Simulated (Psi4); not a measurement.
## Single-point calculation, with input and output: TlBr

System: TlBr.
Method: MP3/def2-TZVPPD, RHF, core potentials def2 (Psi4 1.11).

A bond length was changed on purpose from its optimised value.

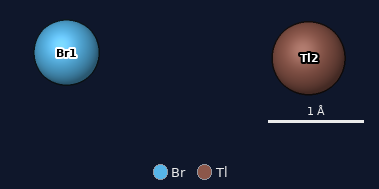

**Figure 1.** The structure (ball-and-stick view, seen at an oblique angle; atoms are numbered from 1 in the order of the input). Sticks are drawn by distance; a stretched bond gets none, so the picture shows separate pieces.

Input file (calc.py)
```python
import psi4

psi4.set_memory('1600 MB')
psi4.set_num_threads(1)
psi4.set_output_file('run.log', False)

mol = psi4.geometry("""
0 1
Br     0.000000     0.000000    -1.309109
Tl     0.000000     0.000000     2.618191
symmetry c1
no_reorient
no_com
""")

psi4.set_options({
    'basis': 'def2-TZVPPD',
    'reference': 'rhf',
    'puream': True,
    'e_convergence': 1e-09,
    'd_convergence': 1e-08,
    'scf_type': 'pk',
    'num_frozen_docc': 13,
    'mp_type': 'conv',
})

energy_value = psi4.energy('mp3')
print('E =', round(energy_value, 9))
for k, v in sorted(psi4.core.scalar_variables().items()):
    print(f'{k:45s} {v:18.10f}')
```

Run on 1 thread of Intel Xeon (Granite Rapids), 32 GiB of memory available, shared host.

Command:
```bash
python calc.py
```

Output
```
h
    h
    h

    -----------------------------------------------------------------------

    Memory:     1.5 GiB
    Threads:    1
                ecpint, einsums, f̶o̶r̶t̶e̶, gauxc, gcp, g̶d̶m̶a̶, geometric, g̶p̶u̶_̶d̶f̶c̶c̶,
                i̶n̶t̶e̶g̶r̶a̶t̶o̶r̶x̶x̶, i̶p̶i̶, libefp, m̶d̶i̶, m̶p̶2̶d̶, m̶r̶c̶c̶, ooo,
                o̶p̶e̶n̶f̶e̶r̶m̶i̶o̶n̶p̶s̶i̶4̶, pcmsolver, p̶s̶i̶4̶f̶o̶c̶k̶c̶i̶, p̶s̶i̶x̶a̶s̶,
                p̶y̶e̶i̶n̶s̶u̶m̶s̶, r̶e̶s̶p̶, s̶i̶m̶i̶n̶t̶, s̶n̶s̶m̶p̶2̶,
                v̶2̶r̶d̶m̶_̶c̶a̶s̶s̶c̶f̶

   => Loading Basis Set <=

    Name: DEF2-TZVPPD
    Role: ORBITAL
    Keyword: BASIS

    !!!  WARNING: ECP capability is in beta. Please check occupations closely.  !!!

         ---------------------------------------------------------
                                   SCF
                              RHF Reference
                        1 Threads,   1525 MiB Core
         ---------------------------------------------------------

  ==> Geometry <==

    Molecular point group: c1
    Full point group: C_inf_v

    Geometry (in Angstrom), charge = 0, multiplicity = 1:

       Center              X                  Y                   Z               Mass
    ------------   -----------------  -----------------  -----------------  -----------------
         BR           0.000000000000     0.000000000000    -1.309109000000    78.918337600000
         TL           0.000000000000     0.000000000000     2.618191000000   204.974427800000

  Running in c1 symmetry.

  Rotational constants: A = ************  B =      0.01094  C =      0.01094 [cm^-1]
  Rotational constants: A = ************  B =    328.09751  C =    328.09751 [MHz]
  Nuclear repulsion =   99.036297161523194

  Charge       = 0
  Multiplicity = 1
  Electrons    = 56
  Nalpha       = 28
  Nbeta        = 28

  ==> Algorithm <==

  SCF Algorithm Type is PK.
  DIIS enabled.
  MOM disabled.
  Fractional occupation disabled.
  Guess Type is SAD.
  Energy threshold   = 1.00e-09
  Density threshold  = 1.00e-08
  Integral threshold = 1.00e-12

  ==> Primary Basis <==

  Basis Set: DEF2-TZVPPD
    Blend: DEF2-TZVPPD
    Number of shells: 37
    Number of basis functions: 113
    Number of Cartesian functions: 131
    Spherical Harmonics?: true
    Max angular momentum: 3

  Core potential: DEF2-TZVPPD
    Number of shells: 4
    Number of ECP primitives: 26
    Number of ECP core electrons: 60
    Max angular momentum: 3

  ==> Integral Setup <==

  Using in-core PK algorithm.
   Calculation information:
      Number of atoms:                   2
      Number of AO shells:              37
      Number of primitives:             73
      Number of atomic orbitals:       131
      Number of basis functions:       113

      Integral cutoff                 1.00e-12
      Number of threads:                 1

  Performing in-core PK
  Using 41492922 doubles for integral storage.
  We computed 204364 shell quartets total.
  Whereas there are 247456 unique shell quartets.

  ==> DiskJK: Disk-Based J/K Matrices <==

    J tasked:                  Yes
    K tasked:                  Yes
    wK tasked:                  No
    Memory [MiB]:             1144
    Schwarz Cutoff:          1E-12

  Minimum eigenvalue in the overlap matrix is 8.7900251326E-03.
  Reciprocal condition number of the overlap matrix is 2.1728101258E-03.
    Using symmetric orthogonalization.

  ==> Pre-Iterations <==

  SCF Guess: Superposition of Atomic Densities via on-the-fly atomic UHF (no occupation information).

   -------------------------
    Irrep   Nso     Nmo
   -------------------------
     A        113     113
   -------------------------
    Total     113     113
   -------------------------

  ==> Iterations <==

                        Total Energy        Delta E     RMS |[F,P]|

   @RHF iter SAD: -2740.97659092646063   -2.74098e+03   0.00000e+00
   @RHF iter   1: -2743.63919303700322   -2.66260e+00   1.15834e-02 ADIIS/DIIS
   @RHF iter   2: -2743.85269193962995   -2.13499e-01   7.24839e-03 ADIIS/DIIS
   @RHF iter   3: -2743.96620073848180   -1.13509e-01   3.47399e-04 ADIIS/DIIS
   @RHF iter   4: -2743.96686442743066   -6.63689e-04   9.31742e-05 DIIS
   @RHF iter   5: -2743.96694490361460   -8.04762e-05   2.26297e-05 DIIS
   @RHF iter   6: -2743.96696284324844   -1.79396e-05   8.74728e-06 DIIS
   @RHF iter   7: -2743.96696439862399   -1.55538e-06   2.96196e-06 DIIS
   @RHF iter   8: -2743.96696461929287   -2.20669e-07   1.19196e-06 DIIS
   @RHF iter   9: -2743.96696466838875   -4.90959e-08   4.63717e-07 DIIS
   @RHF iter  10: -2743.96696468022674   -1.18380e-08   8.58169e-08 DIIS
   @RHF iter  11: -2743.96696468041455   -1.87811e-10   2.23718e-08 DIIS
   @RHF iter  12: -2743.96696468042364   -9.09495e-12   2.76785e-09 DIIS
  Energy and wave function converged.

  ==> Post-Iterations <==

    Orbital Energies [Eh]
    ---------------------

    Doubly Occupied:

       1A   -489.878834     2A    -65.020771     3A    -58.375415
       4A    -58.375095     5A    -58.375095     6A     -9.692752
       7A     -7.301403     8A     -7.299977     9A     -7.299977
      10A     -5.752184    11A     -3.578016    12A     -3.578016
      13A     -3.575698    14A     -3.042563    15A     -3.041942
      16A     -3.041942    17A     -3.040102    18A     -3.040102
      19A     -0.952163    20A     -0.952163    21A     -0.949269
      22A     -0.949269    23A     -0.948367    24A     -0.841757
      25A     -0.534881    26A     -0.294611    27A     -0.292882
      28A     -0.292882

    Virtual:

      29A     -0.038160    30A     -0.038160    31A     -0.023390
      32A      0.027777    33A      0.067771    34A      0.067771
      35A      0.071846    36A      0.071846    37A      0.072400
      38A      0.111072    39A      0.113652    40A      0.113652
      41A      0.145640    42A      0.145640    43A      0.162535
      44A      0.274741    45A      0.274741    46A      0.275177
      47A      0.275177    48A      0.286678    49A      0.288402
      50A      0.288402    51A      0.298343    52A      0.319778
      53A      0.338316    54A      0.338316    55A      0.417285
      56A      0.561264    57A      0.561264    58A      0.603959
      59A      0.678784    60A      0.678784    61A      0.717349
      62A      0.717349    63A      0.718679    64A      0.738500
      65A      0.738500    66A      0.754276    67A      0.789500
      68A      0.789500    69A      0.799004    70A      0.799004
      71A      0.824640    72A      0.824640    73A      0.925462
      74A      1.018165    75A      1.018165    76A      1.040487
      77A      1.040487    78A      1.066394    79A      1.207963
      80A      1.884289    81A      1.884289    82A      1.901842
      83A      1.905399    84A      1.905399    85A      1.944441
      86A      1.944441    87A      1.946219    88A      1.946219
      89A      1.948188    90A      1.948188    91A      1.961102
      92A      2.088584    93A      2.088584    94A      2.155086
      95A      2.302605    96A      2.302605    97A      2.307186
      98A      2.307186    99A      2.321828   100A      2.321828
     101A      2.377834   102A      2.906823   103A      4.708173
     104A      4.708173   105A      4.725978   106A      4.725978
     107A      4.732344   108A      8.091847   109A     35.230821
     110A     36.128233   111A     36.128233   112A     36.182507
     113A    129.445178

    Final Occupation by Irrep:
              A
    DOCC [    28 ]
    NA   [    28 ]
    NB   [    28 ]

  @RHF Final Energy: -2743.96696468042364

   => Energetics <=

    Nuclear Repulsion Energy =             99.0362971615231942
    One-Electron Energy =               -4085.3702691967432656
    Two-Electron Energy =                1242.3670073547964421
    Total Energy =                      -2743.9669646804236436

Computation Completed

Properties will be evaluated at   0.000000,   0.000000,   0.000000 [a0]

Properties computed using the SCF density matrix

 Multipole Moments:

 ------------------------------------------------------------------------------------
     Multipole            Electronic (a.u.)      Nuclear  (a.u.)        Total (a.u.)
 ------------------------------------------------------------------------------------

 L = 1.  Multiply by 2.5417464519 to convert [e a0] to [Debye]
 Dipole X            :         -0.0000000            0.0000000           -0.0000000
 Dipole Y            :          0.0000000            0.0000000            0.0000000
 Dipole Z            :        -11.6170646           17.3159309            5.6988663
 Magnitude           :                                                    5.6988663

 ------------------------------------------------------------------------------------

	total time  =          2 seconds =       0.03 minutes
 MINTS: Wrapper to libmints.

   Calculation information:
      Number of threads:                 1
      Number of atoms:                   2
      Number of AO shells:              37
      Number of SO shells:              37
      Number of primitives:             73
      Number of atomic orbitals:       131
      Number of basis functions:       113

      Number of irreps:                  1
      Integral cutoff                 1.00e-12
      Number of functions per irrep: [ 113 ]

 OEINTS: Overlap, kinetic, potential, dipole, and quadrupole integrals
         stored in file 35.

      Computing two-electron integrals...done
      Computed 3386185 non-zero two-electron integrals.
        Stored in file 33.

  Module OCC Options:
  ----------------------------------------------------------------------------
  ACTIVE                        => (empty)
  BASIS_RELATIVISTIC            => (empty)
  BENCH                         => (empty)
  CACHELEVEL                    => (empty)
  CCL_ENERGY                    => (empty)
  CC_MAXITER                    => (empty)
  CC_TYPE                       => (empty)
  CEPA_OS_SCALE                 => (empty)
  CEPA_SOS_SCALE                => (empty)
  CEPA_SS_SCALE                 => (empty)
  CEPA_TYPE                     => (empty)
  CI_TYPE                       => (empty)
  CUBEPROP_BASIS_FUNCTIONS      => (empty)
  CUBEPROP_FILEPATH             => (empty)
  CUBEPROP_ISOCONTOUR_THRESHOLD => (empty)
  CUBEPROP_ORBITALS             => (empty)
  CUBEPROP_TASKS                => (empty)
  CUBIC_BASIS_TOLERANCE         => (empty)
  CUBIC_BLOCK_MAX_POINTS        => (empty)
  CUBIC_GRID_OVERAGE            => (empty)
  CUBIC_GRID_SPACING            => (empty)
  CUTOFF                        => (empty)
  DDX                           => (empty)
  DEBUG                         => (empty)
  DERTYPE                       => (empty)
  DF_BASIS_CC                   => (empty)
  DIE_IF_NOT_CONVERGED          => (empty)
  DIIS_MAX_VECS                 => (empty)
  DIIS_MIN_VECS                 => (empty)
  DKH_ORDER                     => (empty)
  DOCC                          => (empty)
  DO_DIIS                       => (empty)
  DO_LEVEL_SHIFT                => (empty)
  DO_SCS                        => (empty)
  DO_SOS                        => (empty)
  E3_SCALE                      => (empty)
  EA_POLES                      => (empty)
  EKT_EA                        => (empty)
  EKT_IP                        => (empty)
  EP_EA_POLES                   => (empty)
  EP_IP_POLES                   => (empty)
  EP_MAXITER                    => (empty)
  EXTERNAL_POTENTIAL_SYMMETRY   => (empty)
  E_CONVERGENCE                 => 1e-09           !
  FREEZE_CORE                   => (empty)
  FREEZE_CORE_POLICY            => (empty)
  FROZEN_DOCC                   => (empty)
  FROZEN_UOCC                   => (empty)
  INTEGRAL_PACKAGE              => (empty)
  IP_POLES                      => (empty)
  LEVEL_SHIFT                   => (empty)
  LITERAL_CFOUR                 => (empty)
  LS_THC_BASIS_TOLERANCE        => (empty)
  LS_THC_DF                     => (empty)
  LS_THC_PRUNING_SCHEME         => (empty)
  LS_THC_RADIAL_POINTS          => (empty)
  LS_THC_SPHERICAL_POINTS       => (empty)
  LS_THC_S_EPSILON              => (empty)
  LS_THC_WEIGHTS_TOLERANCE      => (empty)
  MAT_NUM_COLUMN_PRINT          => (empty)
  MAX_MOGRAD_CONVERGENCE        => (empty)
  MAX_RADIAL_MOMENT             => (empty)
  MBIS_D_CONVERGENCE            => (empty)
  MBIS_MAXITER                  => (empty)
  MBIS_PRUNING_SCHEME           => (empty)
  MBIS_RADIAL_POINTS            => (empty)
  MBIS_SPHERICAL_POINTS         => (empty)
  MOGRAD_DAMPING                => (empty)
  MOLDEN_WITH_VIRTUAL           => (empty)
  MO_MAXITER                    => (empty)
  MO_READ                       => (empty)
  MO_STEP_MAX                   => (empty)
  MO_WRITE                      => (empty)
  MP2_OS_SCALE                  => (empty)
  MP2_SOS_SCALE                 => (empty)
  MP2_SOS_SCALE2                => (empty)
  MP2_SS_SCALE                  => (empty)
  MP2_TYPE                      => (empty)
  MP_TYPE                       => CONV            !
  NAT_ORBS                      => (empty)
  NUM_FROZEN_DOCC               => 13              !
  NUM_FROZEN_UOCC               => (empty)
  NUM_GPUS                      => (empty)
  OCC_ORBS_PRINT                => (empty)
  OEPROP                        => (empty)
  OPT_METHOD                    => (empty)
  ORBITAL_OPTIMIZER_PACKAGE     => (empty)
  ORB_OPT                       => FALSE           !
  ORB_RESP_SOLVER               => (empty)
  ORTH_TYPE                     => (empty)
  OS_SCALE                      => (empty)
  PARENT_SYMMETRY               => (empty)
  PCG_BETA_TYPE                 => (empty)
  PCG_CONVERGENCE               => (empty)
  PCG_MAXITER                   => (empty)
  PCM                           => (empty)
  PE                            => (empty)
  PRINT                         => (empty)
  PRINT_NOONS                   => (empty)
  PROPERTIES                    => (empty)
  PROPERTIES_ORIGIN             => (empty)
  PUREAM                        => TRUE            !
  QC_MODULE                     => (empty)
  RAS1                          => (empty)
  RAS2                          => (empty)
  RAS3                          => (empty)
  RAS4                          => (empty)
  RELATIVISTIC                  => (empty)
  RELAXED                       => (empty)
  REMP_A                        => (empty)
  RESTRICTED_DOCC               => (empty)
  RESTRICTED_UOCC               => (empty)
  RMS_MOGRAD_CONVERGENCE        => (empty)
  R_CONVERGENCE                 => (empty)
  SCF_TYPE                      => PK              !
  SCREENING                     => (empty)
  SCS_TYPE                      => (empty)
  SOCC                          => (empty)
  SOS_TYPE                      => (empty)
  SPIN_SCALE_TYPE               => NONE            !
  SS_SCALE                      => (empty)
  SYMMETRIZE                    => (empty)
  TPDM_ABCD_TYPE                => (empty)
  WFN                           => (empty)
  WFN_TYPE                      => OMP3            !
  WRITER_FILE_LABEL             => (empty)
  ZORA_BASIS_TOLERANCE          => (empty)
  ZORA_NR_DEBUG                 => (empty)
  ZORA_PRUNING_SCHEME           => (empty)
  ZORA_RADIAL_POINTS            => (empty)
  ZORA_SPHERICAL_POINTS         => (empty)

 ==============================================================================
 ==============================================================================
 ==============================================================================

                             MP3

 ==============================================================================
 ==============================================================================
 ==============================================================================

	MO spaces per irreps...

	IRREP   FC    OCC   VIR  FV
	==============================
	   A    13    15    85    0
	==============================

	Computing MP2 energy using SCF MOs (Canonical MP2)...
	==============================================================================
	Nuclear Repulsion Energy (a.u.)    :    99.03629716152319
	SCF Energy (a.u.)                  : -2743.96696468042364
	REF Energy (a.u.)                  : -2743.96696468042364
	Alpha-Alpha Contribution (a.u.)    :    -0.10344787852347
	Alpha-Beta Contribution (a.u.)     :    -0.42003492567809
	Beta-Beta Contribution (a.u.)      :    -0.10344787852347
	Scaled_SS Correlation Energy (a.u.):    -0.06896525234898
	Scaled_OS Correlation Energy (a.u.):    -0.50404191081371
	SCS-MP2 Total Energy (a.u.)        : -2744.53997184358604
	SOS-MP2 Total Energy (a.u.)        : -2744.51301008380506
	SCSN-MP2 Total Energy (a.u.)       : -2744.33110121282652
	SCS-MP2-VDW Total Energy (a.u.)    : -2744.60805726381477
	SOS-PI-MP2 Total Energy (a.u.)     : -2744.55501357637286
	MP2 Correlation Energy (a.u.)      :    -0.62693068272504
	MP2 Total Energy (a.u.)            : -2744.59389536314848
	==============================================================================

	Computing MP3 energy using SCF MOs (Canonical MP3)...
	==============================================================================
	Nuclear Repulsion Energy (a.u.)    :    99.03629716152319
	SCF Energy (a.u.)                  : -2743.96696468042364
	REF Energy (a.u.)                  : -2743.96696468042364
	Alpha-Alpha Contribution (a.u.)    :    -0.09105003750173
	Alpha-Beta Contribution (a.u.)     :    -0.41799986236300
	Beta-Beta Contribution (a.u.)      :    -0.09105003750173
	MP2.5 Correlation Energy (a.u.)    :    -0.61351531004561
	MP2.5 Total Energy (a.u.)          : -2744.58047999046903
	SCS-MP3 Total Energy (a.u.)        : -2744.53326415724632
	3rd Order Energy (a.u.)            :     0.02683074535844
	MP3 Correlation Energy (a.u.)      :    -0.60009993736646
	MP3 Total Energy (a.u.)            : -2744.56706461779004
	==============================================================================

	total time  =          5 seconds =       0.08 minutes
```

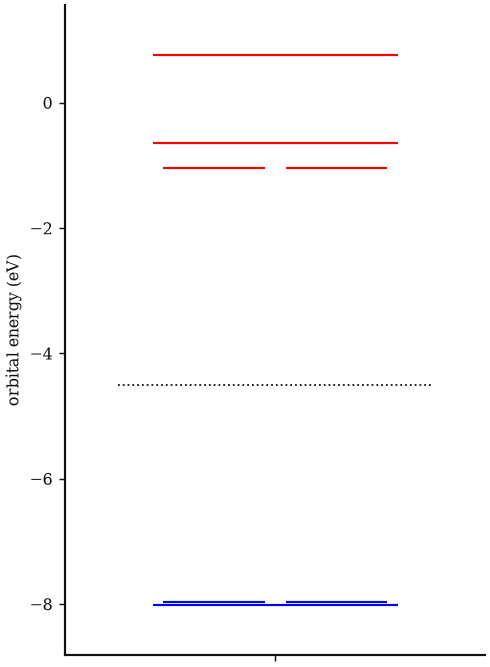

**Figure 2.** Orbital energies near the frontier (SCF reference); the dotted line parts filled from empty levels, and levels within 0.02 eV of each other stand side by side. Highest filled −7.97 eV, lowest empty −1.04 eV, 6.93 eV apart.

Key numbers

- outcome: converged
- total energy: −2744.567065 hartree
- SCF energy: −2743.966965 hartree
- MP2 energy: −2744.593895 hartree
- correlation energy: −0.600100 hartree
- basis functions: 113
- HOMO of the SCF reference: −7.97 eV
- LUMO of the SCF reference: −1.04 eV
- wall time: 11 s
- peak memory: 1.2 GiB
